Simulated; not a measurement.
# CH7BGeS: molecular dynamics (part 1 of 3)

CH7BGeS, computed with RKS PBE/def2-SVP.

It belongs to a series of runs on one base structure; here: dynamics from the highest image of the converged band. Figures and captions count atoms from 1; the log counts them from 0 in places.

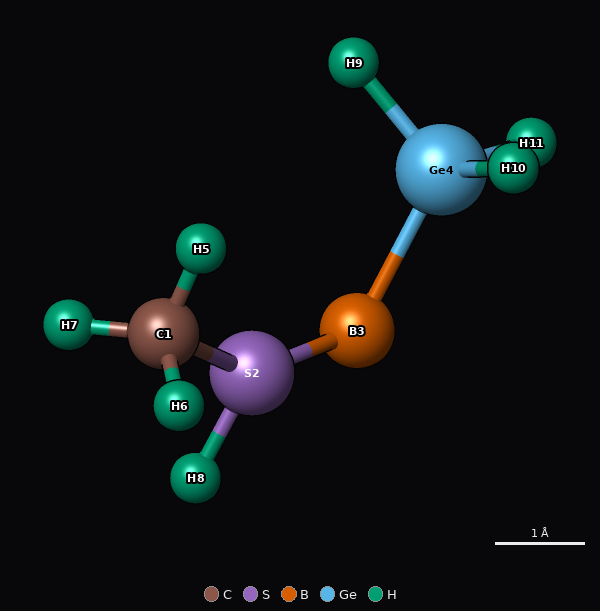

Figure 1. The input geometry (ball-and-stick view, seen at a tilt; atoms are numbered from 1 in the order of the input). Sticks mark near contacts. Bond lengths as drawn: B–Ge 2.07 Å, B–S 1.75 Å, C–H 1.10 to 1.11 Å, C–S 1.96 Å, Ge–H 1.55 to 1.56 Å and H–S 1.37 Å.

**Input file**
```yaml
crystal:
  periodic: [false, false, false]
  atoms:
    - { symbol: C, position_ang: [-0.362621, 1.710551, 1.227443] }
    - { symbol: S, position_ang: [0.245441, -0.156652, 1.191299] }
    - { symbol: B, position_ang: [0.538253, -1.605306, 0.257978] }
    - { symbol: Ge, position_ang: [0.213955, -1.463883, -1.782404] }
    - { symbol: H, position_ang: [-0.550265, 1.981737, 0.17288] }
    - { symbol: H, position_ang: [0.448743, 2.322409, 1.664609] }
    - { symbol: H, position_ang: [-1.290021, 1.75617, 1.828506] }
    - { symbol: H, position_ang: [0.434563, -0.287891, 2.539668] }
    - { symbol: H, position_ang: [-1.25504, -1.0812, -2.138915] }
    - { symbol: H, position_ang: [1.142161, -0.410981, -2.460967] }
    - { symbol: H, position_ang: [0.500232, -2.821954, -2.479596] }
basis:
  gaussian: { orbitals: def2-SVP }
hamiltonian:
  xc: pbe
md:
  timestep: 0.5
  n_steps: 200
  ensemble: nve
  temperature: 100.0
  initial_velocities: maxwell_boltzmann
  seed: 4224
```

Run on 2 threads of AMD EPYC (Zen 3), 24 GiB of memory available, shared host.

Run as:
```bash
dft run input.yaml --threads 2 --pin off --max-ram 3072MiB --backend cpu --events-out ev --progress --plain --runs-dir out
```

**Log**
```
Engine: dft, x86_64-unknown-linux-gnu
Functional definition: PBE
  parameter kappa = 0.804
  parameter beta = 0.06672455060314922
  exchange = pbe_x(kappa = kappa, mu = beta*pi^2/3)
  correlation = pbe_c(beta = beta)
1274 factors; their error is unknown
mean field evaluation 1: about -69142.7761 eV, gradient 5.2e1 eV
mean field evaluation 2: about -69131.8146 eV, gradient 7.4e1 eV
mean field evaluation 4: about -69149.3130 eV, gradient 9.8e0 eV
mean field evaluation 8: about -69149.6294 eV, gradient 1.6e-1 eV
mean field evaluation 16: about -69149.5637 eV, gradient 2.7e-4 eV
mean field -69149.56369443 eV, -2541.1995945127 hartree, gradient 1.0e-5 eV, S^2 0.000000; 0 other end points of the search recorded, 0 dependent functions left out
the calculation of the forces begins
reference -69149.56373699 eV, -2541.1995960766 hartree; 33, 33 occupied and 80, 80 virtual orbitals, 1274 factors
md step     0: t =     0.00 fs  T =   100.0 K  F+E_penalty+E_count = -69149.56369443 eV  E_kin = 0.116334 eV  conserved = -69149.44736043 eV  (28 SCF iters)
these checks for a lower state are left out or cut short: starts, cluster_reference, orbital_swaps, neighbouring_geometries, increment
1274 factors; their error is unknown
mean field -69149.56130829 eV, -2541.1995068236 hartree, gradient 1.4e-5 eV, S^2 0.000000; 0 other end points of the search recorded, 0 dependent functions left out
the calculation of the forces begins
reference -69149.56135084 eV, -2541.1995083872 hartree; 33, 33 occupied and 80, 80 virtual orbitals, 1274 factors
md step     1: t =     0.50 fs  T =    98.0 K  F+E_penalty+E_count = -69149.56130829 eV  E_kin = 0.113982 eV  conserved = -69149.44732661 eV  (30 SCF iters)
[... from here on the SCF iterations and repeated set-up lines of each step are left out, up to the last step ...]
md step     2: t =     1.00 fs  T =    92.4 K  F+E_penalty+E_count = -69149.55469328 eV  E_kin = 0.107458 eV  conserved = -69149.44723528 eV  (30 SCF iters)
md step     3: t =     1.50 fs  T =    84.4 K  F+E_penalty+E_count = -69149.54529464 eV  E_kin = 0.098184 eV  conserved = -69149.44711102 eV  (30 SCF iters)
md step     4: t =     2.00 fs  T =    75.7 K  F+E_penalty+E_count = -69149.53507996 eV  E_kin = 0.088095 eV  conserved = -69149.44698491 eV  (30 SCF iters)
md step     5: t =     2.50 fs  T =    68.0 K  F+E_penalty+E_count = -69149.52604676 eV  E_kin = 0.079160 eV  conserved = -69149.44688653 eV  (30 SCF iters)
md step     6: t =     3.00 fs  T =    62.7 K  F+E_penalty+E_count = -69149.51975406 eV  E_kin = 0.072917 eV  conserved = -69149.44683734 eV  (23 SCF iters)
md step     7: t =     3.50 fs  T =    60.3 K  F+E_penalty+E_count = -69149.51698211 eV  E_kin = 0.070135 eV  conserved = -69149.44684661 eV  (23 SCF iters)
md step     8: t =     4.00 fs  T =    60.8 K  F+E_penalty+E_count = -69149.51759257 eV  E_kin = 0.070685 eV  conserved = -69149.44690797 eV  (23 SCF iters)
md step     9: t =     4.50 fs  T =    63.3 K  F+E_penalty+E_count = -69149.52062717 eV  E_kin = 0.073625 eV  conserved = -69149.44700208 eV  (23 SCF iters)
md step    10: t =     5.00 fs  T =    66.6 K  F+E_penalty+E_count = -69149.52461874 eV  E_kin = 0.077518 eV  conserved = -69149.44710034 eV  (30 SCF iters)
md step    11: t =     5.50 fs  T =    69.5 K  F+E_penalty+E_count = -69149.52804210 eV  E_kin = 0.080869 eV  conserved = -69149.44717292 eV  (30 SCF iters)
md step    12: t =     6.00 fs  T =    71.0 K  F+E_penalty+E_count = -69149.52977685 eV  E_kin = 0.082579 eV  conserved = -69149.44719820 eV  (30 SCF iters)
md step    13: t =     6.50 fs  T =    70.7 K  F+E_penalty+E_count = -69149.52943365 eV  E_kin = 0.082261 eV  conserved = -69149.44717219 eV  (30 SCF iters)
md step    14: t =     7.00 fs  T =    69.0 K  F+E_penalty+E_count = -69149.52741227 eV  E_kin = 0.080302 eV  conserved = -69149.44711062 eV  (30 SCF iters)
md step    15: t =     7.50 fs  T =    66.7 K  F+E_penalty+E_count = -69149.52465126 eV  E_kin = 0.077607 eV  conserved = -69149.44704400 eV  (30 SCF iters)
md step    16: t =     8.00 fs  T =    64.6 K  F+E_penalty+E_count = -69149.52215634 eV  E_kin = 0.075152 eV  conserved = -69149.44700417 eV  (30 SCF iters)
md step    17: t =     8.50 fs  T =    63.2 K  F+E_penalty+E_count = -69149.52051702 eV  E_kin = 0.073509 eV  conserved = -69149.44700834 eV  (30 SCF iters)
md step    18: t =     9.00 fs  T =    62.4 K  F+E_penalty+E_count = -69149.51964651 eV  E_kin = 0.072596 eV  conserved = -69149.44705075 eV  (30 SCF iters)
md step    19: t =     9.50 fs  T =    61.7 K  F+E_penalty+E_count = -69149.51887018 eV  E_kin = 0.071764 eV  conserved = -69149.44710663 eV  (30 SCF iters)
md step    20: t =    10.00 fs  T =    60.3 K  F+E_penalty+E_count = -69149.51730393 eV  E_kin = 0.070158 eV  conserved = -69149.44714548 eV  (31 SCF iters)
md step    21: t =    10.50 fs  T =    57.7 K  F+E_penalty+E_count = -69149.51432409 eV  E_kin = 0.067177 eV  conserved = -69149.44714676 eV  (30 SCF iters)
md step    22: t =    11.00 fs  T =    54.0 K  F+E_penalty+E_count = -69149.50990306 eV  E_kin = 0.062799 eV  conserved = -69149.44710364 eV  (30 SCF iters)
md step    23: t =    11.50 fs  T =    49.6 K  F+E_penalty+E_count = -69149.50469770 eV  E_kin = 0.057669 eV  conserved = -69149.44702874 eV  (30 SCF iters)
md step    24: t =    12.00 fs  T =    45.5 K  F+E_penalty+E_count = -69149.49986584 eV  E_kin = 0.052921 eV  conserved = -69149.44694499 eV  (23 SCF iters)
md step    25: t =    12.50 fs  T =    42.8 K  F+E_penalty+E_count = -69149.49671124 eV  E_kin = 0.049833 eV  conserved = -69149.44687816 eV  (24 SCF iters)
md step    26: t =    13.00 fs  T =    42.5 K  F+E_penalty+E_count = -69149.49627685 eV  E_kin = 0.049427 eV  conserved = -69149.44684968 eV  (23 SCF iters)
md step    27: t =    13.50 fs  T =    44.8 K  F+E_penalty+E_count = -69149.49900643 eV  E_kin = 0.052136 eV  conserved = -69149.44687092 eV  (23 SCF iters)
md step    28: t =    14.00 fs  T =    49.5 K  F+E_penalty+E_count = -69149.50456296 eV  E_kin = 0.057623 eV  conserved = -69149.44693952 eV  (23 SCF iters)
md step    29: t =    14.50 fs  T =    55.7 K  F+E_penalty+E_count = -69149.51185472 eV  E_kin = 0.064811 eV  conserved = -69149.44704355 eV  (30 SCF iters)
md step    30: t =    15.00 fs  T =    62.0 K  F+E_penalty+E_count = -69149.51925170 eV  E_kin = 0.072093 eV  conserved = -69149.44715869 eV  (30 SCF iters)
md step    31: t =    15.50 fs  T =    66.8 K  F+E_penalty+E_count = -69149.52496526 eV  E_kin = 0.077709 eV  conserved = -69149.44725637 eV  (30 SCF iters)
md step    32: t =    16.00 fs  T =    68.9 K  F+E_penalty+E_count = -69149.52749836 eV  E_kin = 0.080189 eV  conserved = -69149.44730972 eV  (30 SCF iters)
md step    33: t =    16.50 fs  T =    67.7 K  F+E_penalty+E_count = -69149.52606463 eV  E_kin = 0.078764 eV  conserved = -69149.44730107 eV  (30 SCF iters)
md step    34: t =    17.00 fs  T =    63.3 K  F+E_penalty+E_count = -69149.52085650 eV  E_kin = 0.073627 eV  conserved = -69149.44722947 eV  (30 SCF iters)
md step    35: t =    17.50 fs  T =    56.7 K  F+E_penalty+E_count = -69149.51305260 eV  E_kin = 0.065940 eV  conserved = -69149.44711308 eV  (30 SCF iters)
md step    36: t =    18.00 fs  T =    49.5 K  F+E_penalty+E_count = -69149.50451929 eV  E_kin = 0.057532 eV  conserved = -69149.44698686 eV  (30 SCF iters)
md step    37: t =    18.50 fs  T =    43.3 K  F+E_penalty+E_count = -69149.49726296 eV  E_kin = 0.050373 eV  conserved = -69149.44688984 eV  (30 SCF iters)
md step    38: t =    19.00 fs  T =    39.5 K  F+E_penalty+E_count = -69149.49282030 eV  E_kin = 0.045970 eV  conserved = -69149.44685053 eV  (24 SCF iters)
md step    39: t =    19.50 fs  T =    38.6 K  F+E_penalty+E_count = -69149.49182127 eV  E_kin = 0.044947 eV  conserved = -69149.44687451 eV  (24 SCF iters)
md step    40: t =    20.00 fs  T =    40.4 K  F+E_penalty+E_count = -69149.49390065 eV  E_kin = 0.046956 eV  conserved = -69149.44694455 eV  (24 SCF iters)
md step    41: t =    20.50 fs  T =    43.8 K  F+E_penalty+E_count = -69149.49796338 eV  E_kin = 0.050933 eV  conserved = -69149.44703019 eV  (30 SCF iters)
md step    42: t =    21.00 fs  T =    47.8 K  F+E_penalty+E_count = -69149.50265494 eV  E_kin = 0.055553 eV  conserved = -69149.44710195 eV  (29 SCF iters)
md step    43: t =    21.50 fs  T =    51.3 K  F+E_penalty+E_count = -69149.50682381 eV  E_kin = 0.059682 eV  conserved = -69149.44714139 eV  (29 SCF iters)
md step    44: t =    22.00 fs  T =    53.9 K  F+E_penalty+E_count = -69149.50981498 eV  E_kin = 0.062670 eV  conserved = -69149.44714498 eV  (29 SCF iters)
md step    45: t =    22.50 fs  T =    55.4 K  F+E_penalty+E_count = -69149.51153239 eV  E_kin = 0.064411 eV  conserved = -69149.44712163 eV  (30 SCF iters)
md step    46: t =    23.00 fs  T =    56.1 K  F+E_penalty+E_count = -69149.51230246 eV  E_kin = 0.065215 eV  conserved = -69149.44708785 eV  (30 SCF iters)
md step    47: t =    23.50 fs  T =    56.4 K  F+E_penalty+E_count = -69149.51261964 eV  E_kin = 0.065559 eV  conserved = -69149.44706064 eV  (30 SCF iters)
md step    48: t =    24.00 fs  T =    56.6 K  F+E_penalty+E_count = -69149.51287637 eV  E_kin = 0.065824 eV  conserved = -69149.44705269 eV  (29 SCF iters)
md step    49: t =    24.50 fs  T =    56.8 K  F+E_penalty+E_count = -69149.51316391 eV  E_kin = 0.066095 eV  conserved = -69149.44706848 eV  (29 SCF iters)
md step    50: t =    25.00 fs  T =    56.8 K  F+E_penalty+E_count = -69149.51320464 eV  E_kin = 0.066102 eV  conserved = -69149.44710293 eV  (29 SCF iters)
md step    51: t =    25.50 fs  T =    56.1 K  F+E_penalty+E_count = -69149.51243503 eV  E_kin = 0.065292 eV  conserved = -69149.44714294 eV  (29 SCF iters)
md step    52: t =    26.00 fs  T =    54.2 K  F+E_penalty+E_count = -69149.51021611 eV  E_kin = 0.063045 eV  conserved = -69149.44717086 eV  (29 SCF iters)
md step    53: t =    26.50 fs  T =    50.7 K  F+E_penalty+E_count = -69149.50611474 eV  E_kin = 0.058944 eV  conserved = -69149.44717054 eV  (29 SCF iters)
md step    54: t =    27.00 fs  T =    45.6 K  F+E_penalty+E_count = -69149.50016839 eV  E_kin = 0.053039 eV  conserved = -69149.44712925 eV  (29 SCF iters)
md step    55: t =    27.50 fs  T =    39.5 K  F+E_penalty+E_count = -69149.49305334 eV  E_kin = 0.046004 eV  conserved = -69149.44704926 eV  (29 SCF iters)
md step    56: t =    28.00 fs  T =    33.6 K  F+E_penalty+E_count = -69149.48604943 eV  E_kin = 0.039102 eV  conserved = -69149.44694717 eV  (30 SCF iters)
md step    57: t =    28.50 fs  T =    29.2 K  F+E_penalty+E_count = -69149.48077144 eV  E_kin = 0.033919 eV  conserved = -69149.44685259 eV  (23 SCF iters)
md step    58: t =    29.00 fs  T =    27.4 K  F+E_penalty+E_count = -69149.47870259 eV  E_kin = 0.031904 eV  conserved = -69149.44679880 eV  (23 SCF iters)
md step    59: t =    29.50 fs  T =    29.1 K  F+E_penalty+E_count = -69149.48067923 eV  E_kin = 0.033870 eV  conserved = -69149.44680886 eV  (22 SCF iters)
md step    60: t =    30.00 fs  T =    34.1 K  F+E_penalty+E_count = -69149.48653836 eV  E_kin = 0.039654 eV  conserved = -69149.44688425 eV  (23 SCF iters)
md step    61: t =    30.50 fs  T =    41.3 K  F+E_penalty+E_count = -69149.49509797 eV  E_kin = 0.048095 eV  conserved = -69149.44700312 eV  (23 SCF iters)
md step    62: t =    31.00 fs  T =    49.3 K  F+E_penalty+E_count = -69149.50449491 eV  E_kin = 0.057366 eV  conserved = -69149.44712842 eV  (30 SCF iters)
md step    63: t =    31.50 fs  T =    56.3 K  F+E_penalty+E_count = -69149.51274858 eV  E_kin = 0.065522 eV  conserved = -69149.44722646 eV  (30 SCF iters)
md step    64: t =    32.00 fs  T =    61.1 K  F+E_penalty+E_count = -69149.51831367 eV  E_kin = 0.071041 eV  conserved = -69149.44727305 eV  (30 SCF iters)
md step    65: t =    32.50 fs  T =    62.9 K  F+E_penalty+E_count = -69149.52045247 eV  E_kin = 0.073190 eV  conserved = -69149.44726271 eV  (30 SCF iters)
md step    66: t =    33.00 fs  T =    62.0 K  F+E_penalty+E_count = -69149.51932759 eV  E_kin = 0.072122 eV  conserved = -69149.44720601 eV  (30 SCF iters)
md step    67: t =    33.50 fs  T =    59.1 K  F+E_penalty+E_count = -69149.51584297 eV  E_kin = 0.068720 eV  conserved = -69149.44712324 eV  (30 SCF iters)
md step    68: t =    34.00 fs  T =    55.3 K  F+E_penalty+E_count = -69149.51132209 eV  E_kin = 0.064284 eV  conserved = -69149.44703782 eV  (30 SCF iters)
md step    69: t =    34.50 fs  T =    51.7 K  F+E_penalty+E_count = -69149.50713204 eV  E_kin = 0.060161 eV  conserved = -69149.44697073 eV  (30 SCF iters)
md step    70: t =    35.00 fs  T =    49.4 K  F+E_penalty+E_count = -69149.50434992 eV  E_kin = 0.057414 eV  conserved = -69149.44693560 eV  (30 SCF iters)
md step    71: t =    35.50 fs  T =    48.7 K  F+E_penalty+E_count = -69149.50354303 eV  E_kin = 0.056606 eV  conserved = -69149.44693708 eV  (30 SCF iters)
md step    72: t =    36.00 fs  T =    49.6 K  F+E_penalty+E_count = -69149.50469630 eV  E_kin = 0.057726 eV  conserved = -69149.44697033 eV  (30 SCF iters)
md step    73: t =    36.50 fs  T =    51.8 K  F+E_penalty+E_count = -69149.50729171 eV  E_kin = 0.060269 eV  conserved = -69149.44702268 eV  (30 SCF iters)
md step    74: t =    37.00 fs  T =    54.5 K  F+E_penalty+E_count = -69149.51051446 eV  E_kin = 0.063438 eV  conserved = -69149.44707639 eV  (30 SCF iters)
md step    75: t =    37.50 fs  T =    57.1 K  F+E_penalty+E_count = -69149.51353673 eV  E_kin = 0.066424 eV  conserved = -69149.44711317 eV  (30 SCF iters)
md step    76: t =    38.00 fs  T =    59.0 K  F+E_penalty+E_count = -69149.51580216 eV  E_kin = 0.068682 eV  conserved = -69149.44712063 eV  (30 SCF iters)
md step    77: t =    38.50 fs  T =    60.3 K  F+E_penalty+E_count = -69149.51721193 eV  E_kin = 0.070114 eV  conserved = -69149.44709797 eV  (30 SCF iters)
md step    78: t =    39.00 fs  T =    61.1 K  F+E_penalty+E_count = -69149.51812326 eV  E_kin = 0.071064 eV  conserved = -69149.44705925 eV  (30 SCF iters)
md step    79: t =    39.50 fs  T =    62.0 K  F+E_penalty+E_count = -69149.51912647 eV  E_kin = 0.072098 eV  conserved = -69149.44702813 eV  (30 SCF iters)
md step    80: t =    40.00 fs  T =    63.3 K  F+E_penalty+E_count = -69149.52067860 eV  E_kin = 0.073652 eV  conserved = -69149.44702683 eV  (29 SCF iters)
md step    81: t =    40.50 fs  T =    65.1 K  F+E_penalty+E_count = -69149.52276661 eV  E_kin = 0.075703 eV  conserved = -69149.44706345 eV  (29 SCF iters)
md step    82: t =    41.00 fs  T =    66.8 K  F+E_penalty+E_count = -69149.52478925 eV  E_kin = 0.077663 eV  conserved = -69149.44712613 eV  (30 SCF iters)
md step    83: t =    41.50 fs  T =    67.5 K  F+E_penalty+E_count = -69149.52574394 eV  E_kin = 0.078556 eV  conserved = -69149.44718801 eV  (29 SCF iters)
md step    84: t =    42.00 fs  T =    66.6 K  F+E_penalty+E_count = -69149.52464284 eV  E_kin = 0.077423 eV  conserved = -69149.44721983 eV  (30 SCF iters)
md step    85: t =    42.50 fs  T =    63.4 K  F+E_penalty+E_count = -69149.52096570 eV  E_kin = 0.073762 eV  conserved = -69149.44720321 eV  (30 SCF iters)
md step    86: t =    43.00 fs  T =    58.3 K  F+E_penalty+E_count = -69149.51495046 eV  E_kin = 0.067812 eV  conserved = -69149.44713833 eV  (29 SCF iters)
md step    87: t =    43.50 fs  T =    52.1 K  F+E_penalty+E_count = -69149.50760761 eV  E_kin = 0.060568 eV  conserved = -69149.44703930 eV  (29 SCF iters)
```

The PBE/def2-SVP dynamics run behind this (11 atoms in its input) took 4.9 min on 2 threads of AMD EPYC 7B13 (Zen 3). The machine was shared, so the time is rough. The program was a development build.
